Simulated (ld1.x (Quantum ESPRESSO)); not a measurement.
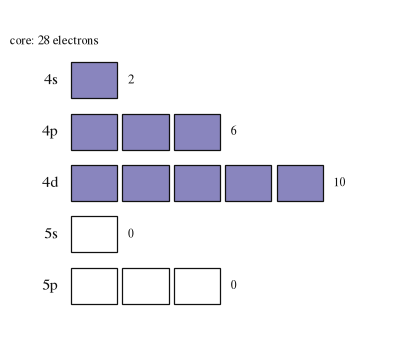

The valence shells of the reference configuration: a box for each of the 2l + 1 orbitals, shaded by the share of the shell that is filled, with the electron count at the right.

**Pd: pseudopotential generation (part 1 of 2)**

System: palladium (Pd, Z = 46), core [Ar] 3d10, reference valence 4s2 4p6 4d10 5s0 5p0, valence charge 18.
Method: ultrasoft potential, LDA (PZ), fully relativistic, made with ld1.x (Quantum ESPRESSO) 7.5.

## Input
```
 &input
   title='Pd', zed=46., rel=2, dft='PZ', iswitch=3,
   config='[Kr] 4d10 5s0 5p0', rel_dist='average',
   nld=5, rlderiv=2.40, eminld=-8.0, emaxld=5.0, deld=0.04
 /
 &inputp
   pseudotype=3, tm=.true., lloc=-1, rcloc=1.55,
   nlcc=.true., rcore=1.10,
   which_augfun='PSQ', rmatch_augfun_nc=.true.,
   file_pseudopw='Pd.UPF', file_wfcaegen='ae.wfc', file_wfcncgen='nc.wfc', file_beta='beta', file_chi='chi', file_wfcusgen='us.wfc'
 /
6
4S  1  0   2.00   0.00  1.25  1.30  0.0
5S  2  0   0.00   0.00  1.25  1.30  0.0
4P  2  1   6.00   0.00  1.65  2.20  0.0
5P  3  1   0.00   0.00  1.65  2.20  0.0
4D  3  2  10.00   0.00  1.35  1.90  0.0
4D  3  2   0.00   2.35  1.35  1.90  0.0
 &test
   configts(1)='4s2 4p6 4d10 5s0 5p0'
 /
```

## Input of the test run
```
 &input
   title='Pd', zed=46., rel=2, dft='PZ', iswitch=2,
   config='[Kr] 4d10 5s0 5p0', rel_dist='average'
 /
 &test
   file_pseudo='Pd.UPF', nconf=8,
   configts(1)='4s2 4p6 4d10 5s0 5p0',
   configts(2)='4s2 4p6 4d9 5s0 5p0',
   configts(3)='4s2 4p6 4d8 5s0 5p0',
   configts(4)='4s2 4p6 4d7 5s0 5p0',
   configts(5)='4s1 4p6 4d10 5s0 5p0',
   configts(6)='4s2 4p5 4d10 5s0 5p0',
   configts(7)='4s2 4p6 4d9 5s0 5p1',
   configts(8)='4s2 4p6 4d6 5s0 5p0'
 /
```

Launched with:
```bash
ld1.x < Pd.in > Pd.out
```

## The program's output
```
     Program LD1 v.7.5
     --------------------------- All-electron run ----------------------------

     Pd
     dirac relativistic calculation

     atomic number is 46.00
     dft =PZ   lsd =0 sic =0 latt =0  beta=0.20 tr2=1.0E-14
     Exchange-correlation= PZ
                           (   1   1   0   0   0   0   0)
     mesh =1235 r(mesh) =  99.12271 a.u. xmin = -7.00 dx = 0.01250
     1 Ry =  13.60569312 eV, c = 137.03599908

     n l j   nl                  e(Ry)          e(Ha)          e(eV)
     Spin orbit split results
     1 0 0.5 1S 1( 2.00)     -1772.9463      -886.4732    -24122.1638
     2 0 0.5 2S 1( 2.00)      -258.8557      -129.4278     -3521.9108
     2 1 0.5 2P 1( 2.00)      -240.2541      -120.1271     -3268.8239
     2 1 1.5 2P 1( 4.00)      -228.5563      -114.2782     -3109.6673
     3 0 0.5 3S 1( 2.00)       -46.6354       -23.3177      -634.5075
     3 1 0.5 3P 1( 2.00)       -39.2856       -19.6428      -534.5080
     3 1 1.5 3P 1( 4.00)       -37.2462       -18.6231      -506.7605
     4 0 0.5 4S 1( 2.00)        -6.2762        -3.1381       -85.3917
     4 1 0.5 4P 1( 2.00)        -4.0011        -2.0005       -54.4375
     4 1 1.5 4P 1( 4.00)        -3.6706        -1.8353       -49.9411
     3 2 1.5 3D 1( 4.00)       -24.1805       -12.0903      -328.9928
     3 2 2.5 3D 1( 6.00)       -23.7735       -11.8867      -323.4543
     4 2 1.5 4D 1( 4.00)        -0.3368        -0.1684        -4.5827
     4 2 2.5 4D 1( 6.00)        -0.3046        -0.1523        -4.1438
     5 0 0.5 5S 1( 0.00)        -0.2662        -0.1331        -3.6213
     5 1 0.5 5P 1( 0.00)        -0.0310        -0.0155        -0.4223
     5 1 1.5 5P 1( 0.00)        -0.0246        -0.0123        -0.3347
     Averaged results
     1 0     1S 1( 2.00)     -1772.9463      -886.4732    -24122.1638
     2 0     2S 1( 2.00)      -258.8557      -129.4278     -3521.9108
     2 1     2P 1( 6.00)      -232.4556      -116.2278     -3162.7195
     3 0     3S 1( 2.00)       -46.6354       -23.3177      -634.5075
     3 1     3P 1( 6.00)       -37.9260       -18.9630      -516.0097
     4 0     4S 1( 2.00)        -6.2762        -3.1381       -85.3917
     4 1     4P 1( 6.00)        -3.7808        -1.8904       -51.4399
     3 2     3D 1(10.00)       -23.9363       -11.9681      -325.6697
     4 2     4D 1(10.00)        -0.3175        -0.1587        -4.3194
     5 0     5S 1( 0.00)        -0.2662        -0.1331        -3.6213
     5 1     5P 1( 0.00)        -0.0267        -0.0134        -0.3639

     final scf error:  6.7E-15 reached in  22 iterations

     Etot =  -10084.357268 Ry,   -5042.178634 Ha, -137204.670334 eV

     Ekin =   10530.376184 Ry,    5265.188092 Ha,  143273.066822 eV
     Encl =  -24454.201689 Ry,  -12227.100844 Ha, -332716.363746 eV
     Eh   =    4118.278076 Ry,    2059.139038 Ha,   56032.027692 eV
     Exc  =    -278.809838 Ry,    -139.404919 Ha,   -3793.401102 eV

     normalization and overlap integrals

     s(1S/1S) =  1.000000  <r> =   0.0319  <r2> =    0.0014  r(max) =   0.0207
     s(2S/2S) =  1.000000  <r> =   0.1381  <r2> =    0.0225  r(max) =   0.1175
     s(2P/2P) =  1.000000  <r> =   0.1172  <r2> =    0.0169  r(max) =   0.0904
     s(2P/2P) =  1.000000  <r> =   0.1222  <r2> =    0.0182  r(max) =   0.0950
     s(3S/3S) =  1.000000  <r> =   0.3798  <r2> =    0.1652  r(max) =   0.3443
     s(3P/3P) =  1.000000  <r> =   0.3717  <r2> =    0.1607  r(max) =   0.3275
     s(3P/3P) =  1.000000  <r> =   0.3826  <r2> =    0.1701  r(max) =   0.3401
     s(4S/4S) =  1.000000  <r> =   0.9459  <r2> =    1.0161  r(max) =   0.8469
     s(4P/4P) =  1.000000  <r> =   1.0213  <r2> =    1.1995  r(max) =   0.8903
     s(4P/4P) =  1.000000  <r> =   1.0543  <r2> =    1.2791  r(max) =   0.9129
     s(3D/3D) =  1.000000  <r> =   0.3559  <r2> =    0.1513  r(max) =   0.2819
     s(3D/3D) =  1.000000  <r> =   0.3594  <r2> =    0.1541  r(max) =   0.2819
     s(4D/4D) =  1.000000  <r> =   1.5701  <r2> =    3.1537  r(max) =   1.0875
     s(4D/4D) =  1.000000  <r> =   1.6068  <r2> =    3.3212  r(max) =   1.1012
     s(5S/5S) =  1.000000  <r> =   3.3535  <r2> =   13.1400  r(max) =   2.6415
     s(5P/5P) =  1.000000  <r> =   5.7049  <r2> =   40.9885  r(max) =   3.9407
     s(5P/5P) =  1.000000  <r> =   6.0760  <r2> =   46.8944  r(max) =   4.1427

     ------------------------ End of All-electron run ------------------------

     --------------------- Generating US pseudopotential ---------------------

      Generating local potential from pseudized AE potential:
      Matching radius rcloc =   1.5500

      Local pseudo, rcloc= 1.563 Estimated cut-off energy=    10.44 Ry

      Computing core charge for nlcc:

       r > 1.10 : true rho core
       r < 1.10 : rho core = a sin(br)/r    a=   0.39  b=   2.62

      Integrated core pseudo-charge :   0.18

     Fully relativistic calculation: |psi|^2

     Wfc 4S LC norm =  0.99958848 SC norm =  0.00041150 missing  0.00000002

     Wfc 5S LC norm =  0.99996832 SC norm =  0.00002922 missing  0.00000246

     Wfc 4P LC norm =  0.99964564 SC norm =  0.00035433 missing  0.00000003

     Wfc 4P LC norm =  0.99966443 SC norm =  0.00033545 missing  0.00000011

     Wfc 5P LC norm =  0.99998957 SC norm =  0.00000985 missing  0.00000058

     Wfc 5P LC norm =  0.99999079 SC norm =  0.00000687 missing  0.00000234

     Wfc 4D LC norm =  0.99982539 SC norm =  0.00017459 missing  0.00000001

     Wfc 4D LC norm =  0.99983135 SC norm =  0.00016591 missing  0.00000274
      Wfc-us  4S rcutus= 1.312  Estimated cut-off energy=    30.62 Ry
      Wfc-us  5S rcutus= 1.312  Estimated cut-off energy=    57.01 Ry
      Wfc-us  4P rcutus= 2.217  Estimated cut-off energy=    18.22 Ry
      Wfc-us  4P rcutus= 2.217  Estimated cut-off energy=    18.10 Ry
      Wfc-us  5P rcutus= 2.217  Estimated cut-off energy=    13.87 Ry
      Wfc-us  5P rcutus= 2.217  Estimated cut-off energy=    33.85 Ry
      Wfc-us  4D rcutus= 1.909  Estimated cut-off energy=    31.89 Ry
      Wfc-us  4D rcutus= 1.909  Estimated cut-off energy=    31.83 Ry
      Wfc-us  4D rcutus= 1.909  Estimated cut-off energy=    57.52 Ry
      Wfc-us  4D rcutus= 1.909  Estimated cut-off energy=    57.27 Ry

     Q pseudized with Bessel functions
     Expected ecutrho=     234.2759 due to l1=  0   l2=  2

     ------------------- End of pseudopotential generation -------------------

     --------------------------- All-electron run ----------------------------

     Pd
     dirac relativistic calculation

     atomic number is 46.00
     dft =PZ   lsd =0 sic =0 latt =0  beta=0.20 tr2=1.0E-14
     Exchange-correlation= PZ
                           (   1   1   0   0   0   0   0)
     mesh =1235 r(mesh) =  99.12271 a.u. xmin = -7.00 dx = 0.01250
     1 Ry =  13.60569312 eV, c = 137.03599908

     n l j   nl                  e(Ry)          e(Ha)          e(eV)
     Spin orbit split results
     1 0 0.5 1S 1( 2.00)     -1772.9463      -886.4732    -24122.1638
     2 0 0.5 2S 1( 2.00)      -258.8557      -129.4278     -3521.9108
     2 1 0.5 2P 1( 2.00)      -240.2541      -120.1271     -3268.8239
     2 1 1.5 2P 1( 4.00)      -228.5563      -114.2782     -3109.6673
     3 0 0.5 3S 1( 2.00)       -46.6354       -23.3177      -634.5075
     3 1 0.5 3P 1( 2.00)       -39.2856       -19.6428      -534.5080
     3 1 1.5 3P 1( 4.00)       -37.2462       -18.6231      -506.7605
     4 0 0.5 4S 1( 2.00)        -6.2762        -3.1381       -85.3917
     4 1 0.5 4P 1( 2.00)        -4.0011        -2.0005       -54.4375
     4 1 1.5 4P 1( 4.00)        -3.6706        -1.8353       -49.9411
     3 2 1.5 3D 1( 4.00)       -24.1805       -12.0903      -328.9928
     3 2 2.5 3D 1( 6.00)       -23.7735       -11.8867      -323.4543
     4 2 1.5 4D 1( 4.00)        -0.3368        -0.1684        -4.5827
     4 2 2.5 4D 1( 6.00)        -0.3046        -0.1523        -4.1438
     5 0 0.5 5S 1( 0.00)        -0.2662        -0.1331        -3.6213
     5 1 0.5 5P 1( 0.00)        -0.0310        -0.0155        -0.4223
     5 1 1.5 5P 1( 0.00)        -0.0246        -0.0123        -0.3347
     Averaged results
     1 0     1S 1( 2.00)     -1772.9463      -886.4732    -24122.1638
     2 0     2S 1( 2.00)      -258.8557      -129.4278     -3521.9108
     2 1     2P 1( 6.00)      -232.4556      -116.2278     -3162.7195
     3 0     3S 1( 2.00)       -46.6354       -23.3177      -634.5075
     3 1     3P 1( 6.00)       -37.9260       -18.9630      -516.0097
     4 0     4S 1( 2.00)        -6.2762        -3.1381       -85.3917
     4 1     4P 1( 6.00)        -3.7808        -1.8904       -51.4399
     3 2     3D 1(10.00)       -23.9363       -11.9681      -325.6697
     4 2     4D 1(10.00)        -0.3175        -0.1587        -4.3194
     5 0     5S 1( 0.00)        -0.2662        -0.1331        -3.6213
     5 1     5P 1( 0.00)        -0.0267        -0.0134        -0.3639

     final scf error:  6.7E-15 reached in  22 iterations

     Etot =  -10084.357268 Ry,   -5042.178634 Ha, -137204.670334 eV

     Ekin =   10530.376184 Ry,    5265.188092 Ha,  143273.066822 eV
     Encl =  -24454.201689 Ry,  -12227.100844 Ha, -332716.363746 eV
     Eh   =    4118.278076 Ry,    2059.139038 Ha,   56032.027692 eV
     Exc  =    -278.809838 Ry,    -139.404919 Ha,   -3793.401102 eV

     normalization and overlap integrals

     s(1S/1S) =  1.000000  <r> =   0.0319  <r2> =    0.0014  r(max) =   0.0207
     s(2S/2S) =  1.000000  <r> =   0.1381  <r2> =    0.0225  r(max) =   0.1175
     s(2P/2P) =  1.000000  <r> =   0.1172  <r2> =    0.0169  r(max) =   0.0904
     s(2P/2P) =  1.000000  <r> =   0.1222  <r2> =    0.0182  r(max) =   0.0950
     s(3S/3S) =  1.000000  <r> =   0.3798  <r2> =    0.1652  r(max) =   0.3443
     s(3P/3P) =  1.000000  <r> =   0.3717  <r2> =    0.1607  r(max) =   0.3275
     s(3P/3P) =  1.000000  <r> =   0.3826  <r2> =    0.1701  r(max) =   0.3401
     s(4S/4S) =  1.000000  <r> =   0.9459  <r2> =    1.0161  r(max) =   0.8469
     s(4P/4P) =  1.000000  <r> =   1.0213  <r2> =    1.1995  r(max) =   0.8903
     s(4P/4P) =  1.000000  <r> =   1.0543  <r2> =    1.2791  r(max) =   0.9129
     s(3D/3D) =  1.000000  <r> =   0.3559  <r2> =    0.1513  r(max) =   0.2819
     s(3D/3D) =  1.000000  <r> =   0.3594  <r2> =    0.1541  r(max) =   0.2819
     s(4D/4D) =  1.000000  <r> =   1.5701  <r2> =    3.1537  r(max) =   1.0875
     s(4D/4D) =  1.000000  <r> =   1.6068  <r2> =    3.3212  r(max) =   1.1012
     s(5S/5S) =  1.000000  <r> =   3.3535  <r2> =   13.1400  r(max) =   2.6415
     s(5P/5P) =  1.000000  <r> =   5.7049  <r2> =   40.9885  r(max) =   3.9407
     s(5P/5P) =  1.000000  <r> =   6.0760  <r2> =   46.8944  r(max) =   4.1427

     ------------------------ End of All-electron run ------------------------

     Computing logarithmic derivative in   2.40519
     Computing logarithmic derivative in   2.40519
     Computing the partial wave expansion
     R is outside the sphere for l=    0 j= 0.50
     R is outside the sphere for l=    0 j= 0.50
     R is outside the sphere for l=    1 j= 0.50
     R is outside the sphere for l=    1 j= 0.50
     R is outside the sphere for l=    1 j= 1.50
     R is outside the sphere for l=    1 j= 1.50
     R is outside the sphere for l=    2 j= 1.50
     R is outside the sphere for l=    2 j= 1.50
     R is outside the sphere for l=    2 j= 2.50
     R is outside the sphere for l=    2 j= 2.50

     ---------------------- Testing the pseudopotential ----------------------

     Pd
     dirac relativistic calculation

     atomic number is 46.00   valence charge is 18.00
     dft =PZ   lsd =0 sic =0 latt =0  beta=0.20 tr2=1.0E-14
     mesh =1235 r(mesh) =  99.12271 xmin = -7.00 dx = 0.01250

     n l  j  nl             e AE (Ry)       e PS (Ry)    De AE-PS (Ry)
     1 0 0.5 4S   1( 2.00)       -6.27618       -6.27617       -0.00000
     2 1 0.5 4P   1( 2.00)       -4.00109       -4.00109       -0.00000
     2 1 1.5 4P   1( 4.00)       -3.67060       -3.67060       -0.00000
     3 2 1.5 4D   1( 4.00)       -0.33682       -0.33682       -0.00000
     3 2 2.5 4D   1( 6.00)       -0.30456       -0.30457        0.00000
     2 0 0.5 5S   1( 0.00)       -0.26616       -0.26616       -0.00000
     3 1 0.5 5P   1( 0.00)       -0.03104       -0.03104       -0.00000
     3 1 1.5 5P   1( 0.00)       -0.02460       -0.02460        0.00000

     eps = 5.8E-15  iter =  4

     Etot =  -10084.357268 Ry,   -5042.178634 Ha, -137204.670334 eV
     Etotps =  -257.067673 Ry,    -128.533837 Ha,   -3497.583875 eV

     Ekin =      49.520312 Ry,      24.760156 Ha,     673.758174 eV
     Encl =    -546.123604 Ry,    -273.061802 Ha,   -7430.390169 eV
     Ehrt =     226.152457 Ry,     113.076229 Ha,    3076.960933 eV
     Ecxc =     -25.336801 Ry,     -12.668400 Ha,    -344.724738 eV
     (Ecc =      -0.105709 Ry,      -0.052855 Ha,      -1.438245 eV)
     Epseu=      38.719962 Ry,      19.359981 Ha,     526.811924 eV

     ---------------------- End of pseudopotential test ----------------------
```

## Output of the test run (extracts)
```
     ---------------------- Testing the pseudopotential ----------------------

     Pd
     dirac relativistic calculation

     atomic number is 46.00   valence charge is 18.00
     dft =PZ   lsd =0 sic =0 latt =0  beta=0.20 tr2=1.0E-14
     mesh =1235 r(mesh) =  99.12271 xmin = -7.00 dx = 0.01250

     n l  j  nl             e AE (Ry)       e PS (Ry)    De AE-PS (Ry)
     1 0 0.5 4S   1( 2.00)       -6.27618       -6.27617       -0.00000
     2 1 0.5 4P   1( 2.00)       -4.00109       -4.00109       -0.00000
     2 1 1.5 4P   1( 4.00)       -3.67060       -3.67060       -0.00000
     3 2 1.5 4D   1( 4.00)       -0.33682       -0.33682       -0.00000
     3 2 2.5 4D   1( 6.00)       -0.30456       -0.30457        0.00000
     2 0 0.5 5S   1( 0.00)       -0.26616       -0.26616       -0.00000
     3 1 0.5 5P   1( 0.00)       -0.03104       -0.03104       -0.00000
     3 1 1.5 5P   1( 0.00)       -0.02460       -0.02460        0.00000

     eps = 5.8E-15  iter =  4

     Etot =  -10084.357268 Ry,   -5042.178634 Ha, -137204.670334 eV
     Etotps =  -257.067673 Ry,    -128.533837 Ha,   -3497.583875 eV

     Ekin =      49.520312 Ry,      24.760156 Ha,     673.758174 eV
     Encl =    -546.123604 Ry,    -273.061802 Ha,   -7430.390169 eV
     Ehrt =     226.152457 Ry,     113.076229 Ha,    3076.960933 eV
     Ecxc =     -25.336801 Ry,     -12.668400 Ha,    -344.724738 eV
     (Ecc =      -0.105709 Ry,      -0.052855 Ha,      -1.438245 eV)
     Epseu=      38.719962 Ry,      19.359981 Ha,     526.811924 eV

     ---------------------- End of pseudopotential test ----------------------

     ---------------------- Testing the pseudopotential ----------------------

     Pd
     dirac relativistic calculation

     atomic number is 46.00   valence charge is 18.00
     dft =PZ   lsd =0 sic =0 latt =0  beta=0.20 tr2=1.0E-14
     mesh =1235 r(mesh) =  99.12271 xmin = -7.00 dx = 0.01250

     n l  j  nl             e AE (Ry)       e PS (Ry)    De AE-PS (Ry)
     1 0 0.5 4S   1( 2.00)       -7.10990       -7.10729       -0.00262
     2 1 0.5 4P   1( 2.00)       -4.83018       -4.82655       -0.00363
     2 1 1.5 4P   1( 4.00)       -4.49772       -4.49477       -0.00296
     3 2 1.5 4D   1( 3.60)       -1.11567       -1.11652        0.00086
     3 2 2.5 4D   1( 5.40)       -1.08010       -1.08102        0.00092
     2 0 0.5 5S   1( 0.00)       -0.83646       -0.83599       -0.00048
     3 1 0.5 5P   1( 0.00)       -0.48319       -0.48272       -0.00047
     3 1 1.5 5P   1( 0.00)       -0.46314       -0.47085        0.00772  !

     eps = 6.8E-16  iter =  9

     Etot =  -10083.666881 Ry,   -5041.833441 Ha, -137195.277139 eV
     Etotps =  -256.376987 Ry,    -128.188493 Ha,   -3488.186607 eV
     dEtot_ae =       0.690387 Ry
     dEtot_ps =       0.690686 Ry,   Delta E=      -0.000299 Ry

     Ekin =      49.350330 Ry,      24.675165 Ha,     671.445452 eV
     Encl =    -531.132005 Ry,    -265.566003 Ha,   -7226.419069 eV
     Ehrt =     211.945590 Ry,     105.972795 Ha,    2883.666653 eV
     Ecxc =     -24.611127 Ry,     -12.305564 Ha,    -334.851442 eV
     (Ecc =      -0.105709 Ry,      -0.052855 Ha,      -1.438245 eV)
     Epseu=      38.070225 Ry,      19.035113 Ha,     517.971799 eV

     ---------------------- End of pseudopotential test ----------------------

     ---------------------- Testing the pseudopotential ----------------------

     Pd
     dirac relativistic calculation

     atomic number is 46.00   valence charge is 18.00
     dft =PZ   lsd =0 sic =0 latt =0  beta=0.20 tr2=1.0E-14
     mesh =1235 r(mesh) =  99.12271 xmin = -7.00 dx = 0.01250

     n l  j  nl             e AE (Ry)       e PS (Ry)    De AE-PS (Ry)
     1 0 0.5 4S   1( 2.00)       -8.12083       -8.12001       -0.00083
     2 1 0.5 4P   1( 2.00)       -5.83172       -5.82880       -0.00292
     2 1 1.5 4P   1( 4.00)       -5.49527       -5.49316       -0.00211
     3 2 1.5 4D   1( 3.20)       -2.04998       -2.05440        0.00442
     3 2 2.5 4D   1( 4.80)       -2.01091       -2.01543        0.00453
     2 0 0.5 5S   1( 0.00)       -1.51273       -1.51189       -0.00084
     3 1 0.5 5P   1( 0.00)       -1.06785       -1.06771       -0.00015
     3 1 1.5 5P   1( 0.00)       -1.03480       -1.07623        0.04143  !

     eps = 4.5E-15  iter = 15

     Etot =  -10082.117408 Ry,   -5041.058704 Ha, -137174.195486 eV
     Etotps =  -254.825144 Ry,    -127.412572 Ha,   -3467.072711 eV
     dEtot_ae =       2.239860 Ry
     dEtot_ps =       2.242529 Ry,   Delta E=      -0.002669 Ry

     Ekin =      48.931833 Ry,      24.465917 Ha,     665.751508 eV
     Encl =    -512.686689 Ry,    -256.343345 Ha,   -6975.457760 eV
     Ehrt =     195.680506 Ry,      97.840253 Ha,    2662.368918 eV
     Ecxc =     -23.649594 Ry,     -11.824797 Ha,    -321.769113 eV
     (Ecc =      -0.105709 Ry,      -0.052855 Ha,      -1.438245 eV)
     Epseu=      36.898799 Ry,      18.449400 Ha,     502.033736 eV

     ---------------------- End of pseudopotential test ----------------------

     ---------------------- Testing the pseudopotential ----------------------

     Pd
     dirac relativistic calculation

     atomic number is 46.00   valence charge is 18.00
     dft =PZ   lsd =0 sic =0 latt =0  beta=0.20 tr2=1.0E-14
     mesh =1235 r(mesh) =  99.12271 xmin = -7.00 dx = 0.01250

     n l  j  nl             e AE (Ry)       e PS (Ry)    De AE-PS (Ry)
     1 0 0.5 4S   1( 2.00)       -9.26314       -9.27216        0.00902  !
     2 1 0.5 4P   1( 2.00)       -6.96034       -6.96652        0.00618  !
     2 1 1.5 4P   1( 4.00)       -6.61802       -6.62308        0.00507  !
     3 2 1.5 4D   1( 2.80)       -3.10164       -3.11438        0.01274  !
     3 2 2.5 4D   1( 4.20)       -3.05894       -3.07176        0.01282  !
     2 0 0.5 5S   1( 0.00)       -2.26987       -2.26996        0.00008
     3 1 0.5 5P   1( 0.00)       -1.74463       -1.74899        0.00436
     3 1 1.5 5P   1( 0.00)       -1.69855       -1.81477        0.11622  !

     eps = 8.9E-15  iter = 11

     Etot =  -10079.574905 Ry,   -5039.787453 Ha, -137139.602974 eV
     Etotps =  -252.274491 Ry,    -126.137246 Ha,   -3432.369312 eV
     dEtot_ae =       4.782363 Ry
     dEtot_ps =       4.793182 Ry,   Delta E=      -0.010819 Ry

     Ekin =      48.205926 Ry,      24.102963 Ha,     655.875040 eV
     Encl =    -491.496912 Ry,    -245.748456 Ha,   -6687.156159 eV
     Ehrt =     178.301381 Ry,      89.150690 Ha,    2425.913872 eV
     Ecxc =     -22.507155 Ry,     -11.253577 Ha,    -306.225442 eV
     (Ecc =      -0.105709 Ry,      -0.052855 Ha,      -1.438245 eV)
     Epseu=      35.222269 Ry,      17.611134 Ha,     479.223377 eV

     ---------------------- End of pseudopotential test ----------------------
```

(Continued in part 2.) Outcome of the run: generated, but the overlap operator is not positive, so unusable.

The run behind this took 2.7 s of wall time on one thread (processor not recorded).
